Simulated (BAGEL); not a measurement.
# One shape, several levels: doublet [BF2]2+

Aim: a comparison of 4 runs (UHF/3-21G, ROHF/6-31G*, UHF/6-31G*, ROHF/cc-pVTZ) of doublet [BF2]2+. 

The results are computed with BAGEL 1.2.2.

1 further run of the same task is left out (it didn't finish).

**1. The system as given**

[BF2]2+ has 3 atoms, charge +2, and is taken as a doublet. SMILES of the parent species: `F[B+]F`. Geometry: relaxed at GFN2-xTB. That shape belongs to the parent species and isn't relaxed for this state.

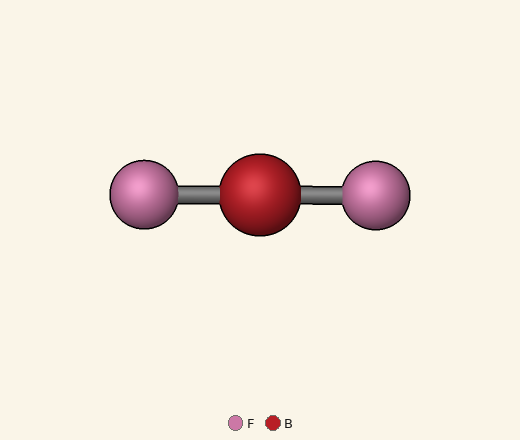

The structure, seen from a chosen angle (fluorine pink, boron red).

**2. The energy at UHF/3-21G (density fitting with qzvpp-jkfit) (run 1)**

job.json reads:

```json
{ "bagel" : [

{
  "title" : "molecule",
  "basis" : "3-21g",
  "df_basis" : "qzvpp-jkfit",
  "angstrom" : true,
  "geometry" : [
    { "atom" : "F", "xyz" : [    0.327370,    1.133870,    0.305680 ] },
    { "atom" : "B", "xyz" : [    0.000740,   -0.000320,    0.000370 ] },
    { "atom" : "F", "xyz" : [   -0.328120,   -1.133550,   -0.306050 ] }
  ]
},
{
  "title" : "uhf",
  "charge" : 2,
  "nopen" : 1
},
{
  "title" : "print",
  "file" : "orbitals.molden",
  "orbitals" : true
}

]}
```

Launch:

```bash
$ BAGEL_NUM_THREADS=1 BAGEL job.json > job.out
```

What it wrote:

```text
* using 1 threads per process

  ===============================================================
  ===============================================================

  *** Geometry ***

  { "atom" : "F", "xyz" : [      0.618640,      2.142704,      0.577651 ] },
  { "atom" : "B", "xyz" : [      0.001398,     -0.000605,      0.000699 ] },
  { "atom" : "F", "xyz" : [     -0.620057,     -2.142099,     -0.578351 ] },

  Number of auxiliary basis functions:      229

  Since a DF basis is specified, we compute 2- and 3-index integrals:
    o Being stored without compression. Storage requirement is 0.001 GB

  Number of basis functions:       27
  Number of electrons      :       23

    * METHOD: MOLECULE                             0.03

  *** Open-shell HF ***

  === Nuclear Repulsion ===
    56.6451617552

      * DIIS with orbital gradients will be used.

  === UHF iteration (3-21g) ===
      0       -221.00324565          0.05542389           0.00
      1       -221.10777877          0.02114876           0.00
      2       -221.11869563          0.01035298           0.00
      3       -221.12202578          0.00318323           0.00
      4       -221.12436956          0.00093406           0.00
      5       -221.12467494          0.00004607           0.00
      6       -221.12468022          0.00001778           0.00
      7       -221.12468126          0.00000889           0.00
      8       -221.12468171          0.00000485           0.00
      9       -221.12468178          0.00000440           0.00
     10       -221.12468181          0.00000427           0.00
     11       -221.12468182          0.00000442           0.00
     12       -221.12468181          0.00000308           0.00
     13       -221.12468180          0.00000135           0.00
     14       -221.12468181          0.00000122           0.00
     15       -221.12468180          0.00000075           0.00
     16       -221.12468180          0.00000042           0.00
     17       -221.12468181          0.00000033           0.00
     18       -221.12468181          0.00000022           0.00
     19       -221.12468181          0.00000015           0.00
     20       -221.12468181          0.00000006           0.00
     21       -221.12468181          0.00000004           0.00
     22       -221.12468181          0.00000003           0.00
     23       -221.12468181          0.00000002           0.00
     24       -221.12468181          0.00000002           0.00
     25       -221.12468181          0.00000001           0.00
    * SCF iteration converged.

    * S^2 (UHF) is 0.8960

    * Permanent dipole moment:
           (   -0.002622,     0.001506,    -0.001263) a.u.

    * METHOD: UHF                                  0.13

    * METHOD: PRINT                                0.00

  ===============================================================
```

Wall time 0.28 s (1 thread of Arm Neoverse V2, shared host).

**3. A single-point energy at ROHF/6-31G(d) (density fitting with qzvpp-jkfit, spherical functions) (run 2)**

job.json, as its differences from that of step 2:

```diff
@@ -4,3 +4,3 @@
   "title" : "molecule",
-  "basis" : "3-21g",
+  "basis" : "6-31gs.json",
   "df_basis" : "qzvpp-jkfit",
@@ -14,3 +14,3 @@
 {
-  "title" : "uhf",
+  "title" : "rohf",
   "charge" : 2,
```

The basis set 6-31G* is read from a file made from the Basis Set Exchange's data (not shown).

Launch:

```bash
$ BAGEL_NUM_THREADS=1 BAGEL job.json > job.out
```

What it wrote:

```text
* using 1 threads per process

  ===============================================================
  ===============================================================

  *** Geometry ***

  { "atom" : "F", "xyz" : [      0.618640,      2.142704,      0.577651 ] },
  { "atom" : "B", "xyz" : [      0.001398,     -0.000605,      0.000699 ] },
  { "atom" : "F", "xyz" : [     -0.620057,     -2.142099,     -0.578351 ] },

  Number of auxiliary basis functions:      229

  Since a DF basis is specified, we compute 2- and 3-index integrals:
    o Being stored without compression. Storage requirement is 0.003 GB

  Number of basis functions:       42
  Number of electrons      :       23

    * METHOD: MOLECULE                             0.03

  *** Open-shell HF ***

  === Nuclear Repulsion ===
    56.6451617552

      * DIIS with orbital gradients will be used.

  === ROHF iteration (6-31gs.json) ===
      0       -222.21834255          0.05763039           0.01
      1       -222.31076059          0.01922685           0.01
      2       -222.31190019          0.00999806           0.01
      3       -222.31578897          0.00147096           0.01
      4       -222.31546666          0.00029169           0.01
      5       -222.31537276          0.00005729           0.01
      6       -222.31533374          0.00004441           0.01
      7       -222.31532465          0.00004001           0.01
      8       -222.31532507          0.00004751           0.01
      9       -222.31532487          0.00002316           0.01
     10       -222.31532493          0.00000513           0.01
     11       -222.31532472          0.00000256           0.01
     12       -222.31532468          0.00000105           0.01
     13       -222.31532466          0.00000032           0.01
     14       -222.31532465          0.00000034           0.01
     15       -222.31532465          0.00000011           0.01
     16       -222.31532465          0.00000003           0.01
     17       -222.31532465          0.00000002           0.01
     18       -222.31532464          0.00000001           0.01
    * SCF iteration converged.

    * S^2 (ROHF) is 0.7500

    * Permanent dipole moment:
           (   -0.002857,     0.001290,    -0.001415) a.u.

    * METHOD: ROHF                                 0.19

    * METHOD: PRINT                                0.00

  ===============================================================
```

It took 0.34 s on 1 thread of Arm Neoverse V2, shared host.

**4. A single-point energy at UHF/6-31G(d) (density fitting with qzvpp-jkfit, spherical functions) (run 3)**

job.json reads:

```json
{ "bagel" : [

{
  "title" : "molecule",
  "basis" : "6-31gs.json",
  "df_basis" : "qzvpp-jkfit",
  "angstrom" : true,
  "geometry" : [
    { "atom" : "F", "xyz" : [       0.327370,       1.133870,       0.305680 ] },
    { "atom" : "B", "xyz" : [       0.000740,      -0.000320,       0.000370 ] },
    { "atom" : "F", "xyz" : [      -0.328120,      -1.133550,      -0.306050 ] }
  ]
},

{
  "title" : "uhf",
  "charge" : 2,
  "nopen" : 1
},

{
  "title" : "print",
  "file" : "orbitals.molden",
  "orbitals" : true
}

]}
```

The basis set 6-31G* is read from a file made from the Basis Set Exchange's data (not shown).

Launch:

```bash
$ BAGEL_NUM_THREADS=1 BAGEL job.json > job.out
```

What it wrote:

```text
* using 1 threads per process

  ===============================================================
  ===============================================================

  *** Geometry ***

  { "atom" : "F", "xyz" : [      0.618640,      2.142704,      0.577651 ] },
  { "atom" : "B", "xyz" : [      0.001398,     -0.000605,      0.000699 ] },
  { "atom" : "F", "xyz" : [     -0.620057,     -2.142099,     -0.578351 ] },

  Number of auxiliary basis functions:      229

  Since a DF basis is specified, we compute 2- and 3-index integrals:
    o Being stored without compression. Storage requirement is 0.003 GB

  Number of basis functions:       42
  Number of electrons      :       23

    * METHOD: MOLECULE                             0.03

  *** Open-shell HF ***

  === Nuclear Repulsion ===
    56.6451617552

      * DIIS with orbital gradients will be used.

  === UHF iteration (6-31gs.json) ===
      0       -222.21834255          0.05763039           0.01
      1       -222.32623659          0.02015953           0.01
      2       -222.33974445          0.00979267           0.01
      3       -222.34438049          0.00240957           0.01
      4       -222.34654566          0.00078961           0.01
      5       -222.34699912          0.00022798           0.01
      6       -222.34704682          0.00003246           0.01
      7       -222.34704918          0.00001142           0.01
      8       -222.34704963          0.00001033           0.01
      9       -222.34704975          0.00000728           0.01
     10       -222.34704977          0.00000769           0.01
     11       -222.34704972          0.00000589           0.01
     12       -222.34704974          0.00000266           0.01
     13       -222.34704976          0.00000108           0.01
     14       -222.34704976          0.00000088           0.01
     15       -222.34704976          0.00000059           0.01
     16       -222.34704976          0.00000038           0.01
     17       -222.34704976          0.00000014           0.01
     18       -222.34704976          0.00000007           0.01
     19       -222.34704976          0.00000004           0.01
     20       -222.34704976          0.00000003           0.01
     21       -222.34704976          0.00000001           0.01
     22       -222.34704976          0.00000001           0.01
     23       -222.34704976          0.00000001           0.01
    * SCF iteration converged.

    * S^2 (UHF) is 0.8871

    * Permanent dipole moment:
           (   -0.002518,     0.001294,    -0.001230) a.u.

    * METHOD: UHF                                  0.22

    * METHOD: PRINT                                0.00

  ===============================================================
```

Wall time 0.38 s (1 thread of Arm Neoverse V2, shared host).

**5. A single-point energy at ROHF/cc-pVTZ (density fitting with qzvpp-jkfit) (run 4)**

input.json reads:

```json
{ "bagel" : [

{
  "title" : "molecule",
  "basis" : "cc-pvtz.json",
  "df_basis" : "qzvpp-jkfit",
  "angstrom" : true,
  "geometry" : [
    { "atom" : "F", "xyz" : [    0.327370,    1.133870,    0.305680 ] },
    { "atom" : "B", "xyz" : [    0.000740,   -0.000320,    0.000370 ] },
    { "atom" : "F", "xyz" : [   -0.328120,   -1.133550,   -0.306050 ] }
  ]
},
{ "title" : "rohf", "charge" : 2, "nopen" : 1 },
{ "title" : "print", "file" : "orbitals.molden", "orbitals" : true }

]}
```

The basis set cc-pVTZ is read from a file made from the Basis Set Exchange's data (not shown).

Launch:

```bash
$ BAGEL_NUM_THREADS=1 BAGEL input.json > input.out
```

What it wrote:

```text
* using 1 threads per process

  ===============================================================
  ===============================================================

  *** Geometry ***

  { "atom" : "F", "xyz" : [      0.618640,      2.142704,      0.577651 ] },
  { "atom" : "B", "xyz" : [      0.001398,     -0.000605,      0.000699 ] },
  { "atom" : "F", "xyz" : [     -0.620057,     -2.142099,     -0.578351 ] },

  Number of auxiliary basis functions:      229

  Since a DF basis is specified, we compute 2- and 3-index integrals:
    o Being stored without compression. Storage requirement is 0.015 GB

  Number of basis functions:       90
  Number of electrons      :       23

    * METHOD: MOLECULE                             0.05

  *** Open-shell HF ***

  === Nuclear Repulsion ===
    56.6451617552

      * DIIS with orbital gradients will be used.

  === ROHF iteration (cc-pvtz.json) ===
      0       -222.26916732          0.04199296           0.03
      1       -222.39282799          0.01926516           0.03
      2       -222.40179883          0.01017075           0.03
      3       -222.41231706          0.00094980           0.03
      4       -222.41160468          0.00025753           0.03
      5       -222.41157982          0.00005382           0.03
      6       -222.41153329          0.00002706           0.03
      7       -222.41151700          0.00002644           0.03
      8       -222.41151790          0.00003422           0.03
      9       -222.41151803          0.00000874           0.03
     10       -222.41151736          0.00000237           0.03
     11       -222.41151724          0.00000108           0.03
     12       -222.41151724          0.00000045           0.03
     13       -222.41151729          0.00000021           0.03
     14       -222.41151726          0.00000016           0.03
     15       -222.41151725          0.00000011           0.03
     16       -222.41151726          0.00000006           0.03
     17       -222.41151726          0.00000002           0.03
     18       -222.41151725          0.00000001           0.03
    * SCF iteration converged.

    * S^2 (ROHF) is 0.7500

    * Permanent dipole moment:
           (   -0.002845,     0.001283,    -0.001410) a.u.

    * METHOD: ROHF                                 0.57

    * METHOD: PRINT                                0.01

  ===============================================================
```

Wall time 0.76 s (1 thread of Arm Neoverse V2, shared host).

**6. Overview of the runs**

| run | level | energy (Eh) | ⟨S²⟩ | wall time |
| --- | --- | --- | --- | --- |
| 1 | UHF/3-21G (density fitting with qzvpp-jkfit) | -221.124682 | 0.896 | 0.28 s |
| 2 | ROHF/6-31G* (density fitting with qzvpp-jkfit, spherical functions) | -222.315325 | 0.750 | 0.34 s |
| 3 | UHF/6-31G* (density fitting with qzvpp-jkfit, spherical functions) | -222.347050 | 0.887 | 0.38 s |
| 4 | ROHF/cc-pVTZ (density fitting with qzvpp-jkfit) | -222.411517 | 0.750 | 0.76 s |

**7. Results**

| quantity | value |
| --- | --- |
| run 4: total energy | -222.41152 Eh |
| run 4: ⟨S²⟩ | 0.750 |

In words: Spin contamination of the reference: run 1 ⟨S²⟩ = 0.90, run 3 ⟨S²⟩ = 0.89. All runs together took 1.8 s, the longest 0.76 s.
